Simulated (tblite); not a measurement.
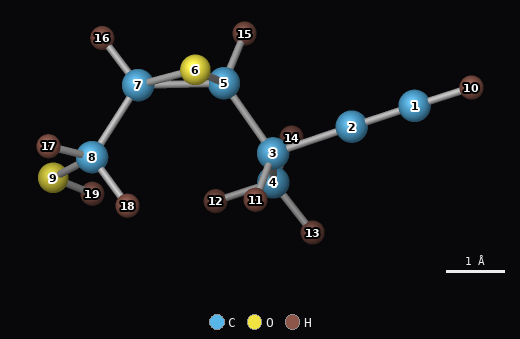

Fig. 1: The structure as given in the input (ball-and-stick view, seen at a tilt; atoms are numbered from 1 in the order of the input). Bond lengths as drawn: C–C 1.19 to 1.54 Å, C–H 1.07 to 1.11 Å, C–O 1.41 to 1.44 Å and H–O 0.98 Å.

# C7H10O2: geometry relaxation

System: C7H10O2.
Method: GFN2-xTB geometry optimisation, gas phase (tblite 0.8.0).

The input
```
{"job": {"xc": "GFN2-xTB", "basis": "xTB", "kind": "relax"}, "charge": 0, "multiplicity": 1}
C     -3.198100    -1.329500    -0.464600
C     -2.196500    -0.748000    -0.184800
C     -0.940200    -0.051000     0.193500
C     -1.136700     1.468300     0.076400
C      0.061000    -0.547100    -0.793700
O      0.697900    -1.781200    -0.443900
C      1.554900    -0.626300    -0.527400
C      2.213500    -0.258900     0.766600
O      2.727000     1.055400     0.672700
H     -4.107700    -1.843700    -0.715000
H     -0.676100    -0.312000     1.214900
H     -0.214600     1.985500     0.336100
H     -1.923300     1.808900     0.779400
H     -1.419700     1.762500    -0.931600
H     -0.240300    -0.402800    -1.833500
H      2.237000    -0.577700    -1.348400
H      3.051500    -0.932200     0.954300
H      1.536300    -0.327300     1.624700
H      1.964500     1.666400     0.616900
```

The first line tells a small driver script what to run in tblite; the rest is the geometry in Å.

Launch command:
```bash
OMP_NUM_THREADS=1 python <driver script> task.json out
```

Log
```
step      E/eV     max force
  0    -764.83232    2.637
  1    -764.92319    3.468
  2    -764.95063    2.995
  3    -765.00944    0.579
  4    -765.02360    0.363
  5    -765.03696    0.224
  6    -765.04210    0.185
  7    -765.04511    0.137
  8    -765.04776    0.117
  9    -765.04930    0.077
 10    -765.05006    0.058
 11    -765.05051    0.052
 12    -765.05099    0.061
 13    -765.05154    0.078
 14    -765.05208    0.070
 15    -765.05255    0.052
 16    -765.05302    0.058
 17    -765.05355    0.070
 18    -765.05415    0.071
 19    -765.05479    0.059
 20    -765.05544    0.057
 21    -765.05607    0.068
 22    -765.05656    0.062
 23    -765.05686    0.040
 24    -765.05686    0.040
 25    -765.05697    0.037
 26    -765.05728    0.049
 27    -765.05735    0.118
 28    -765.05755    0.038
 29    -765.05774    0.038
 30    -765.05787    0.034
 31    -765.05799    0.032
 32    -765.05811    0.025
 33    -765.05822    0.023
 34    -765.05833    0.029
 35    -765.05846    0.033
 36    -765.05857    0.024
 37    -765.05866    0.022
 38    -765.05875    0.024
 39    -765.05884    0.033
 40    -765.05895    0.027
 41    -765.05905    0.025
 42    -765.05914    0.023
 43    -765.05924    0.025
 44    -765.05933    0.023
 45    -765.05941    0.022
 46    -765.05949    0.021
 47    -765.05956    0.023
 48    -765.05962    0.024
 49    -765.05968    0.016
 50    -765.05973    0.024
 51    -765.05978    0.026
 52    -765.05984    0.021
 53    -765.05988    0.016
 54    -765.05992    0.014
 55    -765.05995    0.015
 56    -765.05998    0.011
 57    -765.05999    0.009
 58    -765.06000    0.009
 59    -765.06002    0.009
 60    -765.06003    0.011
 61    -765.06005    0.011
 62    -765.06007    0.016
 63    -765.06010    0.016
 64    -765.06013    0.013
 65    -765.06016    0.013
 66    -765.06018    0.014
 67    -765.06020    0.014
 68    -765.06023    0.014
 69    -765.06026    0.014
 70    -765.06028    0.011
 71    -765.06030    0.012
 72    -765.06032    0.015
 73    -765.06035    0.019
 74    -765.06039    0.019
 75    -765.06044    0.021
 76    -765.06051    0.027
 77    -765.06062    0.032
 78    -765.06079    0.044
 79    -765.06100    0.055
 80    -765.06122    0.047
 81    -765.06141    0.030
 82    -765.06158    0.033
 83    -765.06174    0.038
 84    -765.06186    0.027
 85    -765.06193    0.019
 86    -765.06197    0.021
 87    -765.06203    0.026
 88    -765.06213    0.027
 89    -765.06229    0.024
 90    -765.06239    0.064
 91    -765.06244    0.103
 92    -765.06256    0.026
 93    -765.06269    0.057
 94    -765.06281    0.063
 95    -765.06290    0.037
 96    -765.06296    0.020
 97    -765.06303    0.035
 98    -765.06311    0.053
 99    -765.06317    0.036
100    -765.06320    0.011
101    -765.06322    0.015
102    -765.06323    0.021
103    -765.06325    0.017
104    -765.06328    0.012
105    -765.06330    0.011
106    -765.06333    0.021
107    -765.06336    0.021
108    -765.06339    0.012
109    -765.06343    0.016
110    -765.06347    0.024
111    -765.06353    0.027
112    -765.06359    0.023
113    -765.06362    0.013
114    -765.06364    0.007
115    -765.06366    0.008
116    -765.06367    0.009
117    -765.06368    0.008
118    -765.06369    0.007
119    -765.06370    0.007
120    -765.06371    0.008
121    -765.06371    0.007
122    -765.06372    0.007
123    -765.06373    0.008
124    -765.06374    0.009
125    -765.06376    0.009
126    -765.06377    0.010
127    -765.06379    0.011
128    -765.06382    0.011
129    -765.06383    0.010
130    -765.06385    0.010
131    -765.06387    0.010
132    -765.06388    0.008
133    -765.06390    0.009
134    -765.06392    0.007
135    -765.06392    0.006
136    -765.06393    0.007
137    -765.06394    0.007
138    -765.06394    0.005
139    -765.06395    0.003
```

Trajectory as extended XYZ (Å, eV, eV/Å), 12 frames, from step=0 to step=139
```
19
Properties=species:S:1:pos:R:3:forces:R:3 step=0 energy=-764.83232
C    -3.1981   -1.3295   -0.4646   -1.1290  -0.6050  -0.2980
C    -2.1965   -0.7480   -0.1848    0.8770   0.6040   0.6960
C    -0.9402   -0.0510    0.1935   -1.4090   0.2620  -0.4620
C    -1.1367    1.4683    0.0764   -0.3160   0.1810   0.5300
C     0.0610   -0.5471   -0.7937    2.2940  -0.8010   0.4730
O     0.6979   -1.7812   -0.4439    0.2670   1.3600  -1.1320
C     1.5549   -0.6263   -0.5274   -2.3070  -1.1640   0.5270
C     2.2135   -0.2589    0.7666    0.0280   0.6650   0.3110
O     2.7270    1.0554    0.6727   -0.3190   0.3430   0.1520
H    -4.1077   -1.8437   -0.7150    0.7750   0.4290   0.1630
H    -0.6761   -0.3120    1.2149    0.0350  -0.1520   0.1000
H    -0.2146    1.9855    0.3361    0.0060   0.0220  -0.0050
H    -1.9233    1.8089    0.7794    0.3960  -0.2280  -0.4380
H    -1.4197    1.7625   -0.9316   -0.0350  -0.0970   0.0210
H    -0.2403   -0.4028   -1.8335    0.1290  -0.3160   0.0910
H     2.2370   -0.5777   -1.3484    0.1490  -0.1350  -0.6300
H     3.0515   -0.9322    0.9543    0.1240   0.0880  -0.0650
H     1.5363   -0.3273    1.6247   -0.1270  -0.1420  -0.0280
H     1.9645    1.6664    0.6169    0.5640  -0.3130  -0.0070
19
Properties=species:S:1:pos:R:3:forces:R:3 step=12 energy=-765.05099
C    -3.2022   -1.3148   -0.4560    0.0090   0.0240   0.0200
C    -2.2101   -0.7283   -0.1366   -0.0060  -0.0200   0.0060
C    -0.9641   -0.0504    0.1863    0.0490   0.0030  -0.0170
C    -1.1384    1.4687    0.0818    0.0070  -0.0110  -0.0020
C     0.0884   -0.5609   -0.7902   -0.0100   0.0340   0.0020
O     0.7081   -1.7877   -0.5205   -0.0030  -0.0100  -0.0290
C     1.5308   -0.6577   -0.5153    0.0370   0.0470   0.0100
C     2.1997   -0.2441    0.7830   -0.0100   0.0140   0.0050
O     2.7231    1.0596    0.7065    0.0080   0.0090   0.0170
H    -4.0792   -1.8279   -0.7120   -0.0470  -0.0010  -0.0010
H    -0.6838   -0.3250    1.2099    0.0190  -0.0040  -0.0320
H    -0.2156    1.9855    0.3383    0.0040  -0.0080  -0.0020
H    -1.9195    1.7997    0.7622   -0.0030  -0.0140   0.0020
H    -1.4247    1.7515   -0.9289    0.0140  -0.0240  -0.0110
H    -0.1995   -0.4256   -1.8353   -0.0030  -0.0190   0.0520
H     2.2012   -0.5813   -1.3729   -0.0140   0.0080   0.0160
H     3.0616   -0.8942    0.9581   -0.0200  -0.0060   0.0040
H     1.5131   -0.3475    1.6327   -0.0280  -0.0220  -0.0180
H     2.0013    1.6898    0.6013   -0.0030  -0.0020  -0.0250
19
Properties=species:S:1:pos:R:3:forces:R:3 step=25 energy=-765.05697
C    -3.2171   -1.2937   -0.4314   -0.0100  -0.0070  -0.0010
C    -2.2023   -0.7423   -0.1215   -0.0030   0.0020  -0.0080
C    -0.9510   -0.0682    0.1871    0.0070   0.0010  -0.0100
C    -1.1311    1.4490    0.0763    0.0060   0.0100   0.0000
C     0.0967   -0.5626   -0.7992    0.0080  -0.0120   0.0000
O     0.7387   -1.7803   -0.5446    0.0110  -0.0080  -0.0200
C     1.5408   -0.6339   -0.5244   -0.0070   0.0000   0.0080
C     2.1828   -0.2380    0.7923    0.0010  -0.0060  -0.0020
O     2.7121    1.0644    0.7582   -0.0050  -0.0040  -0.0360
H    -4.1070   -1.7869   -0.6846   -0.0250   0.0000   0.0150
H    -0.6569   -0.3415    1.2061   -0.0060   0.0000  -0.0050
H    -0.2127    1.9703    0.3371    0.0120   0.0050   0.0110
H    -1.9198    1.7810    0.7469   -0.0060  -0.0080   0.0040
H    -1.4075    1.7213   -0.9400   -0.0010  -0.0020  -0.0050
H    -0.2034   -0.4275   -1.8394    0.0190   0.0080   0.0040
H     2.2143   -0.5378   -1.3768   -0.0030   0.0170   0.0210
H     3.0356   -0.8963    0.9779   -0.0010  -0.0040   0.0220
H     1.4703   -0.3572    1.6193    0.0060  -0.0010  -0.0030
H     2.0077    1.6897    0.5532   -0.0040   0.0120   0.0040
19
Properties=species:S:1:pos:R:3:forces:R:3 step=37 energy=-765.05866
C    -3.2277   -1.2924   -0.4238    0.0020   0.0050   0.0060
C    -2.2058   -0.7439   -0.1319   -0.0130  -0.0040  -0.0070
C    -0.9519   -0.0743    0.1778    0.0020  -0.0050  -0.0060
C    -1.1288    1.4448    0.0751    0.0070  -0.0120   0.0040
C     0.1013   -0.5644   -0.8049    0.0040  -0.0020  -0.0010
O     0.7443   -1.7837   -0.5583   -0.0110   0.0040   0.0040
C     1.5432   -0.6366   -0.5208    0.0010  -0.0010  -0.0020
C     2.1822   -0.2380    0.7956    0.0030   0.0130   0.0060
O     2.7136    1.0630    0.7398    0.0050   0.0170   0.0050
H    -4.1250   -1.7801   -0.6621   -0.0110   0.0010   0.0040
H    -0.6647   -0.3525    1.1978    0.0110   0.0010  -0.0110
H    -0.2101    1.9626    0.3437   -0.0050   0.0000   0.0060
H    -1.9202    1.7712    0.7461    0.0060   0.0000  -0.0120
H    -1.4006    1.7248   -0.9408    0.0010  -0.0070   0.0140
H    -0.1876   -0.4169   -1.8463    0.0000  -0.0020   0.0020
H     2.2207   -0.5267   -1.3677    0.0110   0.0000  -0.0050
H     3.0338   -0.8947    0.9919   -0.0090  -0.0090   0.0020
H     1.4707   -0.3406    1.6249   -0.0120  -0.0180  -0.0030
H     2.0028    1.6876    0.5563    0.0080   0.0200  -0.0060
19
Properties=species:S:1:pos:R:3:forces:R:3 step=50 energy=-765.05973
C    -3.2434   -1.2852   -0.4098   -0.0070   0.0000  -0.0010
C    -2.2090   -0.7484   -0.1414    0.0030   0.0020  -0.0040
C    -0.9506   -0.0856    0.1646   -0.0020  -0.0040   0.0060
C    -1.1246    1.4343    0.0762    0.0040  -0.0010  -0.0010
C     0.1065   -0.5676   -0.8171    0.0050   0.0030  -0.0010
O     0.7547   -1.7827   -0.5671    0.0190   0.0030   0.0150
C     1.5471   -0.6305   -0.5225    0.0050  -0.0010  -0.0010
C     2.1746   -0.2286    0.7996   -0.0030  -0.0060  -0.0080
O     2.7157    1.0691    0.7484   -0.0090  -0.0080   0.0000
H    -4.1506   -1.7628   -0.6315    0.0000   0.0010  -0.0030
H    -0.6616   -0.3734    1.1811    0.0060   0.0020   0.0090
H    -0.2082    1.9481    0.3590    0.0030   0.0010   0.0050
H    -1.9218    1.7562    0.7419    0.0010  -0.0040  -0.0040
H    -1.3863    1.7237   -0.9394    0.0000   0.0030   0.0000
H    -0.1755   -0.4195   -1.8600   -0.0130  -0.0010  -0.0060
H     2.2324   -0.5197   -1.3634   -0.0040   0.0100  -0.0030
H     3.0213   -0.8893    1.0049   -0.0110  -0.0070   0.0070
H     1.4530   -0.3304    1.6209    0.0090   0.0100  -0.0060
H     2.0162    1.7015    0.5480   -0.0040  -0.0030  -0.0030
19
Properties=species:S:1:pos:R:3:forces:R:3 step=63 energy=-765.06010
C    -3.2494   -1.2788   -0.4066    0.0030  -0.0020  -0.0040
C    -2.2093   -0.7512   -0.1419   -0.0020   0.0000   0.0000
C    -0.9489   -0.0927    0.1644    0.0060  -0.0010   0.0010
C    -1.1205    1.4278    0.0786    0.0050   0.0010   0.0000
C     0.1083   -0.5719   -0.8191   -0.0100  -0.0130  -0.0010
O     0.7662   -1.7826   -0.5698   -0.0120  -0.0050   0.0020
C     1.5491   -0.6250   -0.5250   -0.0040   0.0060  -0.0080
C     2.1698   -0.2238    0.7994    0.0010   0.0030   0.0010
O     2.7173    1.0707    0.7482    0.0040   0.0050   0.0020
H    -4.1588   -1.7519   -0.6277   -0.0060  -0.0010  -0.0040
H    -0.6595   -0.3817    1.1805   -0.0020  -0.0040   0.0040
H    -0.2062    1.9401    0.3706    0.0050   0.0000   0.0040
H    -1.9227    1.7486    0.7387   -0.0020  -0.0030  -0.0030
H    -1.3734    1.7202   -0.9383   -0.0020   0.0030   0.0000
H    -0.1787   -0.4287   -1.8615    0.0020   0.0060   0.0040
H     2.2342   -0.5052   -1.3644    0.0040  -0.0010  -0.0100
H     3.0090   -0.8909    1.0133    0.0050   0.0010   0.0050
H     1.4419   -0.3177    1.6153    0.0010   0.0030   0.0090
H     2.0215    1.7041    0.5381    0.0030   0.0030  -0.0030
19
Properties=species:S:1:pos:R:3:forces:R:3 step=75 energy=-765.06044
C    -3.2548   -1.2766   -0.4155   -0.0040   0.0040  -0.0010
C    -2.2144   -0.7541   -0.1420    0.0020   0.0010   0.0000
C    -0.9516   -0.1029    0.1698    0.0050   0.0000  -0.0050
C    -1.1141    1.4186    0.0867    0.0030   0.0010   0.0040
C     0.1042   -0.5789   -0.8159    0.0000   0.0000   0.0030
O     0.7706   -1.7846   -0.5680   -0.0080  -0.0050   0.0030
C     1.5461   -0.6214   -0.5243    0.0000   0.0010  -0.0070
C     2.1678   -0.2139    0.7989   -0.0080   0.0050  -0.0140
O     2.7260    1.0760    0.7364    0.0040  -0.0030   0.0020
H    -4.1676   -1.7406   -0.6422   -0.0020  -0.0060  -0.0030
H    -0.6638   -0.3973    1.1850   -0.0080  -0.0010  -0.0040
H    -0.2007    1.9243    0.3925    0.0020   0.0020   0.0110
H    -1.9237    1.7412    0.7367   -0.0030   0.0060  -0.0050
H    -1.3497    1.7150   -0.9334   -0.0120   0.0040   0.0090
H    -0.1869   -0.4331   -1.8573    0.0130  -0.0130   0.0100
H     2.2269   -0.4979   -1.3670    0.0130   0.0000   0.0070
H     3.0017   -0.8856    1.0219   -0.0130   0.0120  -0.0040
H     1.4367   -0.2931    1.6142    0.0140   0.0020  -0.0020
H     2.0376    1.7143    0.5161    0.0020  -0.0100  -0.0020
19
Properties=species:S:1:pos:R:3:forces:R:3 step=88 energy=-765.06213
C    -3.2797   -1.2617   -0.4631    0.0060   0.0030  -0.0010
C    -2.2383   -0.7538   -0.1659    0.0020  -0.0130  -0.0040
C    -0.9689   -0.1318    0.1793   -0.0190   0.0160   0.0110
C    -1.0997    1.3950    0.1328    0.0040   0.0110   0.0010
C     0.0929   -0.6076   -0.8002    0.0090   0.0100   0.0050
O     0.7850   -1.7936   -0.5302    0.0110   0.0100   0.0000
C     1.5372   -0.6134   -0.5186   -0.0010  -0.0230   0.0100
C     2.1681   -0.1709    0.7888   -0.0030   0.0040   0.0080
O     2.7680    1.0969    0.6763   -0.0100  -0.0080  -0.0110
H    -4.1929   -1.7147   -0.7116    0.0100   0.0130   0.0000
H    -0.7041   -0.4563    1.1917    0.0120  -0.0020  -0.0020
H    -0.1933    1.8712    0.5012   -0.0070   0.0000   0.0010
H    -1.9350    1.7186    0.7501    0.0120  -0.0190  -0.0060
H    -1.2781    1.7269   -0.8884   -0.0040  -0.0070   0.0150
H    -0.2037   -0.4923   -1.8430   -0.0060   0.0020  -0.0150
H     2.2119   -0.4956   -1.3674   -0.0020  -0.0090  -0.0020
H     2.9802   -0.8597    1.0390   -0.0090   0.0140   0.0010
H     1.4367   -0.1931    1.6072   -0.0050   0.0020  -0.0080
H     2.1040    1.7453    0.4147   -0.0010  -0.0080  -0.0010
19
Properties=species:S:1:pos:R:3:forces:R:3 step=101 energy=-765.06322
C    -3.2832   -1.2443   -0.4907   -0.0140  -0.0040  -0.0030
C    -2.2387   -0.7550   -0.1748    0.0040   0.0040   0.0050
C    -0.9677   -0.1464    0.1855   -0.0020  -0.0040  -0.0020
C    -1.0927    1.3812    0.1646    0.0040  -0.0040   0.0010
C     0.0924   -0.6218   -0.7969    0.0000   0.0020   0.0010
O     0.7886   -1.8027   -0.5115    0.0000   0.0030   0.0010
C     1.5364   -0.6208   -0.5164    0.0010   0.0040  -0.0020
C     2.1610   -0.1463    0.7827   -0.0010  -0.0030   0.0000
O     2.7781    1.1091    0.6320   -0.0040  -0.0010   0.0010
H    -4.1996   -1.6816   -0.7532   -0.0020   0.0000  -0.0030
H    -0.7053   -0.4895    1.1926   -0.0040   0.0000  -0.0010
H    -0.1954    1.8486    0.5641    0.0030   0.0040  -0.0040
H    -1.9419    1.6916    0.7688    0.0060  -0.0020   0.0030
H    -1.2492    1.7325   -0.8532    0.0010  -0.0010   0.0020
H    -0.2090   -0.5206   -1.8401    0.0020   0.0000   0.0040
H     2.2110   -0.5154   -1.3667    0.0050   0.0020   0.0010
H     2.9608   -0.8366    1.0640    0.0070   0.0060   0.0030
H     1.4214   -0.1301    1.5934   -0.0010  -0.0020   0.0010
H     2.1232    1.7575    0.3483   -0.0040  -0.0060  -0.0070
19
Properties=species:S:1:pos:R:3:forces:R:3 step=113 energy=-765.06362
C    -3.2874   -1.2346   -0.5023   -0.0070  -0.0040  -0.0100
C    -2.2408   -0.7528   -0.1816    0.0050   0.0000   0.0070
C    -0.9679   -0.1530    0.1883   -0.0090  -0.0030   0.0010
C    -1.0864    1.3751    0.1766   -0.0010   0.0010   0.0020
C     0.0944   -0.6275   -0.7923   -0.0010  -0.0010   0.0010
O     0.7923   -1.8069   -0.5051    0.0070   0.0050   0.0040
C     1.5388   -0.6243   -0.5120   -0.0060   0.0030  -0.0020
C     2.1601   -0.1388    0.7843   -0.0050  -0.0050  -0.0040
O     2.7668    1.1204    0.6220   -0.0070  -0.0030   0.0010
H    -4.2042   -1.6661   -0.7737    0.0030   0.0050   0.0030
H    -0.7129   -0.5030    1.1949    0.0040  -0.0020  -0.0030
H    -0.1859    1.8375    0.5744    0.0080   0.0030  -0.0010
H    -1.9309    1.6851    0.7872   -0.0030   0.0000   0.0070
H    -1.2478    1.7333   -0.8379    0.0040  -0.0010  -0.0060
H    -0.2073   -0.5275   -1.8353    0.0040  -0.0040  -0.0060
H     2.2134   -0.5187   -1.3626    0.0000  -0.0040   0.0020
H     2.9652   -0.8196    1.0737    0.0000   0.0020  -0.0050
H     1.4184   -0.1210    1.5934    0.0030   0.0020   0.0040
H     2.1125    1.7516    0.3005    0.0000   0.0030   0.0030
19
Properties=species:S:1:pos:R:3:forces:R:3 step=126 energy=-765.06377
C    -3.2888   -1.2303   -0.5082   -0.0020   0.0030   0.0020
C    -2.2424   -0.7520   -0.1814    0.0050   0.0010   0.0000
C    -0.9679   -0.1559    0.1881    0.0040   0.0000   0.0000
C    -1.0820    1.3727    0.1793   -0.0020  -0.0010   0.0010
C     0.0938   -0.6318   -0.7927    0.0020   0.0020   0.0000
O     0.7944   -1.8085   -0.5006   -0.0070  -0.0030  -0.0020
C     1.5376   -0.6243   -0.5106    0.0060  -0.0040  -0.0030
C     2.1582   -0.1354    0.7844   -0.0010   0.0060   0.0010
O     2.7578    1.1271    0.6210    0.0070   0.0020  -0.0030
H    -4.2077   -1.6575   -0.7790    0.0000   0.0000  -0.0010
H    -0.7101   -0.5081    1.1930   -0.0090  -0.0020   0.0030
H    -0.1782    1.8320    0.5736    0.0000  -0.0010  -0.0050
H    -1.9225    1.6838    0.7950   -0.0030   0.0000   0.0040
H    -1.2476    1.7328   -0.8340    0.0060  -0.0010   0.0000
H    -0.2071   -0.5357   -1.8365    0.0030  -0.0040   0.0040
H     2.2137   -0.5210   -1.3600    0.0010   0.0010  -0.0090
H     2.9677   -0.8121    1.0714   -0.0020   0.0050  -0.0010
H     1.4193   -0.1205    1.5957   -0.0050  -0.0040   0.0040
H     2.1020    1.7539    0.2940   -0.0040  -0.0010   0.0050
19
Properties=species:S:1:pos:R:3:forces:R:3 step=139 energy=-765.06395
C    -3.2940   -1.2196   -0.5159    0.0000   0.0000  -0.0010
C    -2.2447   -0.7499   -0.1859    0.0000   0.0010   0.0000
C    -0.9677   -0.1628    0.1893    0.0010  -0.0010   0.0000
C    -1.0734    1.3664    0.1859   -0.0010   0.0000   0.0000
C     0.0940   -0.6415   -0.7902    0.0010   0.0020   0.0000
O     0.7996   -1.8135   -0.4916    0.0010   0.0010  -0.0010
C     1.5384   -0.6264   -0.5110    0.0000   0.0000   0.0010
C     2.1570   -0.1261    0.7809    0.0010  -0.0010   0.0000
O     2.7483    1.1394    0.6115   -0.0010  -0.0010   0.0000
H    -4.2143   -1.6407   -0.7913   -0.0010   0.0020   0.0000
H    -0.7163   -0.5206    1.1940    0.0010   0.0000   0.0010
H    -0.1659    1.8196    0.5787   -0.0010   0.0000   0.0000
H    -1.9102    1.6803    0.8052   -0.0030   0.0000  -0.0010
H    -1.2392    1.7304   -0.8260    0.0020   0.0000   0.0000
H    -0.2085   -0.5539   -1.8341   -0.0020  -0.0010   0.0000
H     2.2123   -0.5256   -1.3627   -0.0010  -0.0010   0.0020
H     2.9714   -0.7957    1.0703    0.0020   0.0010   0.0000
H     1.4180   -0.1135    1.5926    0.0020  -0.0010   0.0000
H     2.0855    1.7631    0.2929    0.0000   0.0000   0.0000
```

Results in brief

```tsv
quantity	value
outcome	converged
total energy	−765.0639 eV
hardware	1 CPU thread, shared host
wall time	0.9 s
peak memory	1.2 GiB
```

Hardware used: one thread of AMD EPYC 7B13. The machine was shared with other jobs.
